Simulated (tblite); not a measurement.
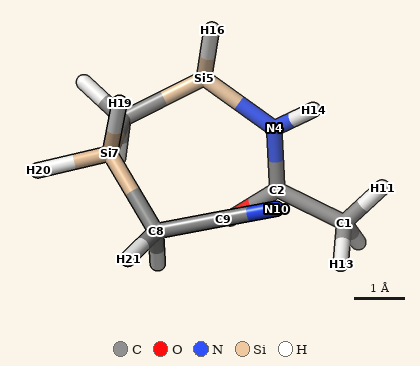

Figure 1. The structure as given in the input (stick view, seen at a tilt; atoms are numbered from 1 in the order of the input).

**Geometry relaxation of C$_{5}$H$_{12}$N$_{2}$OSi$_{2}$ (part 1 of 3)**

- system: C$_{5}$H$_{12}$N$_{2}$OSi$_{2}$, SMILES CC(=O)N[SiH2]C[SiH2]CC#N
- method: GFN2-xTB geometry optimisation, gas phase (tblite 0.8.0)

It belongs to a series of runs on one base structure; here: H on Si replaced by NHCOCH3.

**Input**
```
{"job": {"kind": "relax", "xc": "GFN2-xTB", "basis": "xTB"}, "charge": 0, "multiplicity": 1}
C      2.412000     1.915500     0.023400
C      1.737500     0.568200    -0.003600
O      1.794400    -0.182100     0.986000
N      1.079200     0.294900    -1.167700
Si     0.309700    -1.234400    -1.486100
C     -0.509400    -2.072900    -0.087000
Si    -2.006800    -1.135100     0.426700
C     -1.705700     0.425600     1.401100
C     -1.471300     1.586600     0.545800
N     -1.278500     2.508700    -0.129700
H      2.436500     2.365500    -0.973700
H      3.423700     1.807400     0.394100
H      1.838500     2.580900     0.701000
H      1.010400     0.980700    -1.893700
H      1.350400    -2.102000    -2.067000
H     -0.650000    -0.973900    -2.579600
H      0.177400    -2.204700     0.764700
H     -0.805500    -3.085500    -0.392700
H     -2.913900    -0.886800    -0.715200
H     -2.776900    -2.044700     1.321700
H     -2.592400     0.623500     2.028400
H     -0.869600     0.284000     2.083000
```

The first line tells a small driver script what to run in tblite; the rest is the geometry in Å.

Run on 1 CPU thread, shared host.

Launched with:
```bash
OMP_NUM_THREADS=1 python <driver script> task.json out
```

**The program's output**
```
step      E/eV     max force
  0    -821.19899    2.424
  1    -821.35202    3.681
  2    -821.36310    4.112
  3    -821.45128    1.428
  4    -821.47959    0.625
  5    -821.50008    0.383
  6    -821.52902    0.251
  7    -821.53480    0.225
  8    -821.54351    0.162
  9    -821.54718    0.135
 10    -821.55157    0.164
 11    -821.55476    0.139
 12    -821.55789    0.109
 13    -821.56056    0.111
 14    -821.56311    0.105
 15    -821.56556    0.110
 16    -821.56823    0.115
 17    -821.57129    0.143
 18    -821.57465    0.140
 19    -821.57775    0.103
 20    -821.58021    0.100
 21    -821.58229    0.094
 22    -821.58456    0.128
 23    -821.58718    0.123
 24    -821.58960    0.104
 25    -821.59136    0.115
 26    -821.59269    0.098
 27    -821.59398    0.078
 28    -821.59529    0.074
 29    -821.59638    0.080
 30    -821.59720    0.091
 31    -821.59805    0.088
 32    -821.59924    0.086
 33    -821.60066    0.104
 34    -821.60187    0.080
 35    -821.60273    0.063
 36    -821.60351    0.065
 37    -821.60451    0.099
 38    -821.60584    0.106
 39    -821.60731    0.097
 40    -821.60875    0.084
 41    -821.61026    0.103
 42    -821.61221    0.103
 43    -821.61484    0.169
 44    -821.61779    0.184
 45    -821.62048    0.130
 46    -821.62256    0.086
 47    -821.62403    0.084
 48    -821.62543    0.117
 49    -821.62713    0.137
 50    -821.62860    0.199
 51    -821.63108    0.139
 52    -821.63326    0.091
 53    -821.63540    0.096
 54    -821.63661    0.107
 55    -821.63841    0.098
 56    -821.63969    0.071
 57    -821.64071    0.070
 58    -821.64153    0.061
 59    -821.64250    0.079
 60    -821.64367    0.081
 61    -821.64494    0.068
 62    -821.64601    0.069
 63    -821.64696    0.073
 64    -821.64817    0.085
 65    -821.64945    0.073
 66    -821.65064    0.066
 67    -821.65147    0.067
 68    -821.65223    0.063
 69    -821.65314    0.073
 70    -821.65425    0.075
 71    -821.65523    0.070
 72    -821.65596    0.062
 73    -821.65650    0.059
 74    -821.65693    0.053
 75    -821.65732    0.045
 76    -821.65772    0.047
 77    -821.65803    0.044
 78    -821.65841    0.043
 79    -821.65882    0.042
 80    -821.65925    0.047
 81    -821.65967    0.045
 82    -821.66002    0.054
 83    -821.66029    0.043
 84    -821.66053    0.034
 85    -821.66079    0.037
 86    -821.66113    0.039
 87    -821.66150    0.042
 88    -821.66186    0.056
 89    -821.66225    0.056
 90    -821.66263    0.048
 91    -821.66294    0.039
 92    -821.66314    0.028
 93    -821.66333    0.031
 94    -821.66351    0.038
 95    -821.66370    0.044
 96    -821.66385    0.032
 97    -821.66396    0.028
 98    -821.66406    0.028
 99    -821.66418    0.021
100    -821.66428    0.024
101    -821.66436    0.025
102    -821.66442    0.022
103    -821.66451    0.028
104    -821.66463    0.033
105    -821.66475    0.029
106    -821.66485    0.050
107    -821.66486    0.122
108    -821.66497    0.020
109    -821.66503    0.031
110    -821.66512    0.058
111    -821.66522    0.051
112    -821.66535    0.028
113    -821.66546    0.023
114    -821.66556    0.036
115    -821.66561    0.020
116    -821.66564    0.027
117    -821.66568    0.018
118    -821.66573    0.022
119    -821.66578    0.024
120    -821.66585    0.025
121    -821.66593    0.025
122    -821.66601    0.026
123    -821.66605    0.016
124    -821.66608    0.012
125    -821.66610    0.011
126    -821.66613    0.017
127    -821.66616    0.019
128    -821.66620    0.016
129    -821.66624    0.015
130    -821.66627    0.015
131    -821.66630    0.014
132    -821.66633    0.012
133    -821.66635    0.012
134    -821.66638    0.012
135    -821.66642    0.014
136    -821.66646    0.012
137    -821.66649    0.016
138    -821.66652    0.015
139    -821.66654    0.015
140    -821.66657    0.013
141    -821.66659    0.009
```

**Trajectory as extended XYZ (Å, eV, eV/Å), 22 of the 142 frames kept, from step=0 to step=141**
```
22
Properties=species:S:1:pos:R:3:forces:R:3 step=0 energy=-821.19899
C     2.4120    1.9155    0.0234   -0.3840   0.5210  -0.0750
C     1.7375    0.5682   -0.0036    0.1760  -0.4380   1.1680
O     1.7944   -0.1821    0.9860   -0.4980   0.9270  -2.1840
N     1.0792    0.2949   -1.1677   -0.0650  -0.6830   0.9880
Si    0.3097   -1.2344   -1.4861    0.8700  -0.0060  -1.7890
C    -0.5094   -2.0729   -0.0870    0.4360  -1.2910   1.0600
Si   -2.0068   -1.1351    0.4267   -1.8010  -0.8410   0.0330
C    -1.7057    0.4256    1.4011   -0.1000   1.6510   0.0240
C    -1.4713    1.5866    0.5458    0.2280   0.5000  -0.1540
N    -1.2785    2.5087   -0.1297   -0.2960  -1.5350   1.0260
H     2.4365    2.3655   -0.9737    0.0010  -0.0290   0.2430
H     3.4237    1.8074    0.3941    0.0590   0.0420   0.1660
H     1.8385    2.5809    0.7010    0.3960  -0.3540  -0.3480
H     1.0104    0.9807   -1.8937    0.2300   0.3930   0.1450
H     1.3504   -2.1020   -2.0670    0.0620   0.0120   0.0730
H    -0.6500   -0.9739   -2.5796    0.0850   0.1440   0.1780
H     0.1774   -2.2047    0.7647   -0.1860   0.0910  -0.3190
H    -0.8055   -3.0855   -0.3927    0.0670   0.3080   0.0530
H    -2.9139   -0.8868   -0.7152    0.1550   0.1180   0.0990
H    -2.7769   -2.0447    1.3217    0.0800   0.2130  -0.0160
H    -2.5924    0.6235    2.0284    0.2820   0.1010  -0.2840
H    -0.8696    0.2840    2.0830    0.2020   0.1550  -0.0860
22
Properties=species:S:1:pos:R:3:forces:R:3 step=7 energy=-821.53480
C     2.4105    1.9329    0.0158   -0.0680  -0.0720   0.0050
C     1.7276    0.5844   -0.0123   -0.0030  -0.1360   0.0340
O     1.7608   -0.1921    0.9185    0.0460  -0.0310   0.1550
N     1.0597    0.2774   -1.1494    0.0030   0.1130  -0.1950
Si    0.3496   -1.2712   -1.5512    0.0390  -0.0290   0.0020
C    -0.5055   -2.0907   -0.0763   -0.0600   0.0020  -0.0640
Si   -2.0812   -1.1773    0.4411    0.0050  -0.0590   0.0270
C    -1.7157    0.4443    1.4085   -0.0210  -0.0030   0.0540
C    -1.4638    1.5729    0.5791   -0.0190  -0.0530  -0.1820
N    -1.2780    2.4663   -0.1147    0.0480  -0.0560   0.0530
H     2.4395    2.3834   -0.9718    0.0430   0.0420   0.0310
H     3.4188    1.8189    0.4103   -0.0490  -0.0060  -0.0210
H     1.8573    2.5814    0.6916   -0.0200   0.0470  -0.0110
H     1.0402    1.0045   -1.8433   -0.0500   0.0790  -0.1020
H     1.4071   -2.1338   -2.0866    0.0630   0.0100  -0.0110
H    -0.6497   -0.9452   -2.5805    0.1290   0.0290   0.0240
H     0.1840   -2.2010    0.7608   -0.0600   0.0650  -0.0870
H    -0.7976   -3.0940   -0.3855    0.0320  -0.0180   0.0480
H    -2.9206   -0.8649   -0.7268    0.0080   0.0130   0.0950
H    -2.8143   -2.0509    1.3680   -0.0900   0.0530   0.0600
H    -2.5882    0.6661    2.0243    0.0300   0.0630   0.0830
H    -0.8512    0.3078    2.0605   -0.0070  -0.0550   0.0010
22
Properties=species:S:1:pos:R:3:forces:R:3 step=13 energy=-821.56056
C     2.3969    1.9282    0.0191    0.0280   0.0430   0.0080
C     1.7216    0.5795   -0.0199   -0.0070  -0.0180  -0.0370
O     1.7546   -0.2006    0.9088   -0.0060  -0.0390   0.0240
N     1.0716    0.2836   -1.1709   -0.0090  -0.0100  -0.0420
Si    0.3738   -1.2753   -1.5600   -0.0760  -0.0260   0.0390
C    -0.5209   -2.0888   -0.0967   -0.0070  -0.0020   0.0510
Si   -2.0972   -1.1920    0.4640    0.0290  -0.0250  -0.0560
C    -1.7240    0.4352    1.4157    0.0220  -0.0150   0.0310
C    -1.4660    1.5381    0.5534    0.0590   0.0610   0.0610
N    -1.2564    2.4440   -0.1163    0.0150  -0.0870  -0.0670
H     2.4474    2.3892   -0.9607   -0.0160   0.0170  -0.0820
H     3.4017    1.8113    0.4140    0.0470  -0.0140   0.0800
H     1.8459    2.5854    0.6856   -0.0630   0.0220   0.0590
H     1.0296    1.0244   -1.8518   -0.0210   0.0030  -0.0190
H     1.4413   -2.1332   -2.0881    0.0250   0.0190   0.0440
H    -0.6070   -0.9288   -2.5906    0.0250   0.0090  -0.0940
H     0.1717   -2.1723    0.7395    0.0030   0.0230   0.0050
H    -0.7891   -3.1091   -0.3753    0.0060   0.0710  -0.0210
H    -2.9284   -0.8562   -0.6964   -0.0770   0.0030  -0.0030
H    -2.8550   -2.0331    1.4001   -0.0200  -0.0110   0.0370
H    -2.5720    0.6959    2.0522    0.0110  -0.0100  -0.0090
H    -0.8507    0.2941    2.0543    0.0340  -0.0120  -0.0080
22
Properties=species:S:1:pos:R:3:forces:R:3 step=20 energy=-821.58021
C     2.3841    1.9295    0.0281    0.0080   0.0230   0.0020
C     1.7178    0.5766   -0.0409   -0.0400   0.0650  -0.0170
O     1.7461   -0.2128    0.8820   -0.0140  -0.0450  -0.0790
N     1.0819    0.2889   -1.2021   -0.0580   0.0150   0.0630
Si    0.3670   -1.2685   -1.5670    0.0250   0.0300   0.0230
C    -0.5386   -2.0695   -0.0970   -0.0180   0.0330  -0.0380
Si   -2.1260   -1.1946    0.4765    0.0590   0.0500  -0.0120
C    -1.7060    0.4255    1.4330    0.0170  -0.0220  -0.0040
C    -1.4307    1.5136    0.5583    0.0090  -0.0750  -0.0650
N    -1.2145    2.3688   -0.1730    0.0280   0.0050   0.0060
H     2.4519    2.3926   -0.9513    0.0270   0.0230   0.0030
H     3.3767    1.8105    0.4560    0.0110   0.0170   0.0070
H     1.8115    2.5782    0.6881   -0.0450  -0.0120  -0.0090
H     1.0000    1.0368   -1.8735    0.0490  -0.0030   0.0800
H     1.4721   -2.1108   -2.0380    0.0000  -0.0640   0.0350
H    -0.5382   -0.9202   -2.6651   -0.0390  -0.0480  -0.0050
H     0.1651   -2.1313    0.7352   -0.0690  -0.0030  -0.0430
H    -0.7837   -3.0945   -0.3789   -0.0200   0.0490   0.0360
H    -2.9925   -0.8527   -0.6586   -0.0120  -0.0050   0.0080
H    -2.8880   -2.0101    1.4363    0.0440  -0.0270  -0.0090
H    -2.5422    0.7039    2.0773    0.0450  -0.0050   0.0040
H    -0.8242    0.2594    2.0545   -0.0060   0.0000   0.0150
22
Properties=species:S:1:pos:R:3:forces:R:3 step=27 energy=-821.59398
C     2.3720    1.9359    0.0386   -0.0310  -0.0440   0.0020
C     1.7086    0.5787   -0.0533   -0.0080   0.0500  -0.0350
O     1.7460   -0.2364    0.8471    0.0400   0.0370  -0.0340
N     1.0534    0.3133   -1.2082    0.0380  -0.0080   0.0020
Si    0.3691   -1.2589   -1.5762    0.0330   0.0490   0.0370
C    -0.5596   -2.0409   -0.1134   -0.0040  -0.0360  -0.0040
Si   -2.1415   -1.1857    0.4785    0.0070   0.0320   0.0210
C    -1.6791    0.4130    1.4414   -0.0030   0.0060  -0.0050
C    -1.3927    1.4735    0.5385    0.0130   0.0240   0.0160
N    -1.1689    2.3087   -0.2136    0.0150   0.0090   0.0000
H     2.4688    2.4072   -0.9373   -0.0130  -0.0340   0.0690
H     3.3548    1.8226    0.4939   -0.0650   0.0170   0.0120
H     1.7658    2.5728    0.6828    0.0280  -0.0130  -0.0430
H     0.9951    1.0667   -1.8748   -0.0260  -0.0140   0.0320
H     1.4863   -2.1239   -1.9747    0.0050  -0.0070   0.0110
H    -0.5037   -0.9479   -2.7109   -0.0230  -0.0290   0.0090
H     0.1367   -2.0993    0.7233    0.0030   0.0000  -0.0060
H    -0.8033   -3.0680   -0.3786   -0.0230  -0.0330  -0.0440
H    -3.0444   -0.8497   -0.6269   -0.0070   0.0300  -0.0180
H    -2.8746   -2.0084    1.4499    0.0020  -0.0640   0.0320
H    -2.5010    0.7114    2.0934    0.0080   0.0370  -0.0170
H    -0.7980    0.2346    2.0605    0.0100  -0.0070  -0.0380
22
Properties=species:S:1:pos:R:3:forces:R:3 step=34 energy=-821.60187
C     2.3532    1.9423    0.0493   -0.0080   0.0070   0.0150
C     1.7068    0.5842   -0.0660    0.0600  -0.0530  -0.0020
O     1.7701   -0.2504    0.8152   -0.0110  -0.0200   0.0150
N     1.0554    0.3226   -1.2216   -0.0240   0.0120   0.0010
Si    0.3744   -1.2541   -1.5684    0.0070  -0.0160  -0.0490
C    -0.5834   -2.0355   -0.1273    0.0200  -0.0080   0.0190
Si   -2.1568   -1.1820    0.4878   -0.0250  -0.0170   0.0040
C    -1.6612    0.4162    1.4393   -0.0030  -0.0250  -0.0400
C    -1.3597    1.4639    0.5258    0.0090   0.0060   0.0060
N    -1.1240    2.2868   -0.2362    0.0050   0.0150   0.0120
H     2.4774    2.4111   -0.9225    0.0230   0.0060   0.0140
H     3.3163    1.8337    0.5429   -0.0020   0.0200  -0.0080
H     1.7268    2.5788    0.6707   -0.0480   0.0170  -0.0110
H     0.9638    1.0894   -1.8672   -0.0410   0.0010  -0.0240
H     1.4975   -2.1293   -1.9230    0.0220   0.0130  -0.0020
H    -0.4918   -0.9882   -2.7192    0.0040   0.0200   0.0000
H     0.1131   -2.1003    0.7072    0.0160  -0.0480   0.0600
H    -0.8246   -3.0598   -0.4062   -0.0350  -0.0140  -0.0220
H    -3.0723   -0.8262   -0.6045    0.0060  -0.0040   0.0390
H    -2.8502   -2.0405    1.4659    0.0120   0.0600  -0.0320
H    -2.4677    0.7437    2.0967    0.0310  -0.0060   0.0020
H    -0.7733    0.2132    2.0411   -0.0200   0.0330   0.0020
22
Properties=species:S:1:pos:R:3:forces:R:3 step=40 energy=-821.60875
C     2.3330    1.9477    0.0620    0.0160   0.0100  -0.0180
C     1.7165    0.5767   -0.0795   -0.0500   0.0070   0.0270
O     1.7945   -0.2759    0.7837    0.0470   0.0030  -0.0220
N     1.0519    0.3248   -1.2304   -0.0330   0.0160  -0.0060
Si    0.3831   -1.2597   -1.5659    0.0050  -0.0310   0.0310
C    -0.5896   -2.0430   -0.1301   -0.0160  -0.0200  -0.0230
Si   -2.1576   -1.1809    0.4910    0.0130   0.0030  -0.0060
C    -1.6449    0.4188    1.4232    0.0420   0.0360   0.0440
C    -1.3304    1.4626    0.5107   -0.0080   0.0280  -0.0020
N    -1.0824    2.2907   -0.2416   -0.0050   0.0140  -0.0070
H     2.4966    2.4167   -0.9030   -0.0130  -0.0090  -0.0540
H     3.2794    1.8622    0.5898   -0.0140  -0.0060   0.0550
H     1.6688    2.5834    0.6463   -0.0260  -0.0530  -0.0130
H     0.9097    1.0987   -1.8585    0.0120   0.0260   0.0080
H     1.5249   -2.1243   -1.8872   -0.0150   0.0190  -0.0230
H    -0.4848   -1.0084   -2.7242    0.0630  -0.0010   0.0550
H     0.0927   -2.1486    0.7151   -0.0070  -0.0120  -0.0490
H    -0.8563   -3.0532   -0.4394   -0.0090  -0.0180   0.0050
H    -3.0959   -0.8050   -0.5725    0.0050  -0.0290  -0.0130
H    -2.8327   -2.0433    1.4741   -0.0210   0.0490   0.0090
H    -2.4292    0.7673    2.0948   -0.0600  -0.0230  -0.0220
H    -0.7577    0.2123    2.0215    0.0730  -0.0090   0.0220
22
Properties=species:S:1:pos:R:3:forces:R:3 step=47 energy=-821.62403
C     2.2976    1.9532    0.0723   -0.0230  -0.0210   0.0100
C     1.7299    0.5675   -0.1033   -0.0490   0.0050   0.0230
O     1.8662   -0.3229    0.7149    0.0520  -0.0220  -0.0350
N     1.0154    0.3397   -1.2266    0.0180  -0.0200  -0.0010
Si    0.4113   -1.2767   -1.5368   -0.0240   0.0100   0.0110
C    -0.6094   -2.0792   -0.1428    0.0210  -0.0010  -0.0160
Si   -2.1407   -1.1638    0.4965    0.0500  -0.0170  -0.0230
C    -1.5920    0.4373    1.4091   -0.0040   0.0110   0.0000
C    -1.2832    1.4850    0.4988    0.0080  -0.0020   0.0050
N    -1.0294    2.3187   -0.2454   -0.0450   0.0190   0.0020
H     2.5251    2.4104   -0.8875    0.0060  -0.0140   0.0380
H     3.1897    1.9116    0.6925   -0.0210  -0.0090  -0.0100
H     1.5494    2.5602    0.5810    0.0060   0.0350  -0.0430
H     0.8205    1.1238   -1.8295    0.0150  -0.0290   0.0490
H     1.5755   -2.1075   -1.8544   -0.0020   0.0070   0.0290
H    -0.4405   -1.0354   -2.7021   -0.0220  -0.0170  -0.0680
H     0.0579   -2.2587    0.7019   -0.0150   0.0160  -0.0260
H    -0.9242   -3.0620   -0.4957    0.0070   0.0320  -0.0040
H    -3.1182   -0.7948   -0.5321    0.0390   0.0070  -0.0660
H    -2.8228   -1.9957    1.4961   -0.0240  -0.0010   0.0800
H    -2.3889    0.7804    2.0705    0.0470  -0.0050   0.0350
H    -0.6996    0.2281    2.0026   -0.0390   0.0170   0.0130
22
Properties=species:S:1:pos:R:3:forces:R:3 step=54 energy=-821.63661
C     2.2516    1.9514    0.0893    0.0020  -0.0220  -0.0210
C     1.7348    0.5493   -0.1131    0.0560   0.0320  -0.0860
O     1.9594   -0.3760    0.6433   -0.0180  -0.0300   0.0520
N     0.9849    0.3391   -1.2156   -0.0190   0.0040   0.0320
Si    0.4189   -1.2883   -1.5315    0.0090   0.0190   0.0170
C    -0.6251   -2.1013   -0.1613   -0.0160   0.0160   0.0110
Si   -2.1250   -1.1551    0.5043    0.0480   0.0770   0.0180
C    -1.5471    0.4526    1.3992   -0.0240   0.0050   0.0280
C    -1.2497    1.5084    0.4927   -0.0580  -0.0330   0.0250
N    -1.0215    2.3534   -0.2479   -0.0440  -0.0280   0.0400
H     2.5551    2.3894   -0.8581    0.0320  -0.0300  -0.0090
H     3.0899    1.9407    0.7795   -0.0090   0.0050   0.0370
H     1.4524    2.5658    0.4996   -0.0150  -0.0010   0.0190
H     0.7514    1.1383   -1.7821   -0.0380  -0.0080   0.0050
H     1.6094   -2.0881   -1.8040    0.0380  -0.0510  -0.0050
H    -0.4067   -1.0766   -2.7206   -0.0270  -0.0030  -0.0690
H     0.0311   -2.3384    0.6759    0.0260   0.0200  -0.0030
H    -0.9759   -3.0566   -0.5515    0.0050   0.0010   0.0010
H    -3.0908   -0.7895   -0.5390    0.0310   0.0060  -0.0020
H    -2.8123   -1.9348    1.5473    0.0080  -0.0030  -0.0120
H    -2.3366    0.7900    2.0734    0.0130   0.0320  -0.0100
H    -0.6587    0.2457    2.0003    0.0000  -0.0070  -0.0690
22
Properties=species:S:1:pos:R:3:forces:R:3 step=60 energy=-821.64367
C     2.2466    1.9444    0.0899   -0.0030  -0.0050  -0.0010
C     1.7430    0.5389   -0.1166   -0.0010   0.0000   0.0160
O     1.9871   -0.3887    0.6317   -0.0120  -0.0150  -0.0040
N     0.9693    0.3329   -1.2038   -0.0040  -0.0100   0.0000
Si    0.4210   -1.2958   -1.5399    0.0090  -0.0200  -0.0550
C    -0.6197   -2.1041   -0.1652   -0.0130   0.0310  -0.0030
Si   -2.1055   -1.1426    0.5078   -0.0720  -0.0360   0.0020
C    -1.5486    0.4624    1.4085    0.0100  -0.0100  -0.0240
C    -1.2736    1.5194    0.5019   -0.0100   0.0520  -0.0030
N    -1.0616    2.3753   -0.2300   -0.0130   0.0260  -0.0480
H     2.5817    2.3668   -0.8547    0.0220   0.0020   0.0310
H     3.0580    1.9484    0.8122    0.0100  -0.0180  -0.0030
H     1.4319    2.5591    0.4704   -0.0140  -0.0010  -0.0410
H     0.7168    1.1333   -1.7593   -0.0210   0.0240  -0.0010
H     1.6181   -2.0970   -1.8010   -0.0260   0.0060  -0.0080
H    -0.4028   -1.0902   -2.7401    0.0550  -0.0110   0.0470
H     0.0408   -2.3546    0.6630    0.0440   0.0170   0.0320
H    -0.9847   -3.0516   -0.5590   -0.0110  -0.0230   0.0060
H    -3.0473   -0.7850   -0.5593   -0.0040   0.0170   0.0140
H    -2.8062   -1.9098    1.5542    0.0230  -0.0070  -0.0550
H    -2.3306    0.8027    2.0882    0.0210  -0.0370   0.0540
H    -0.6441    0.2553    1.9811    0.0100   0.0170   0.0450
```

Timing: the GFN2-xTB geometry optimisation behind this (22 atoms in its input) took 1.3 s of wall time on one thread of Arm Neoverse V2, with a peak memory of 0.18 GiB. The machine was shared, so the time is rough.
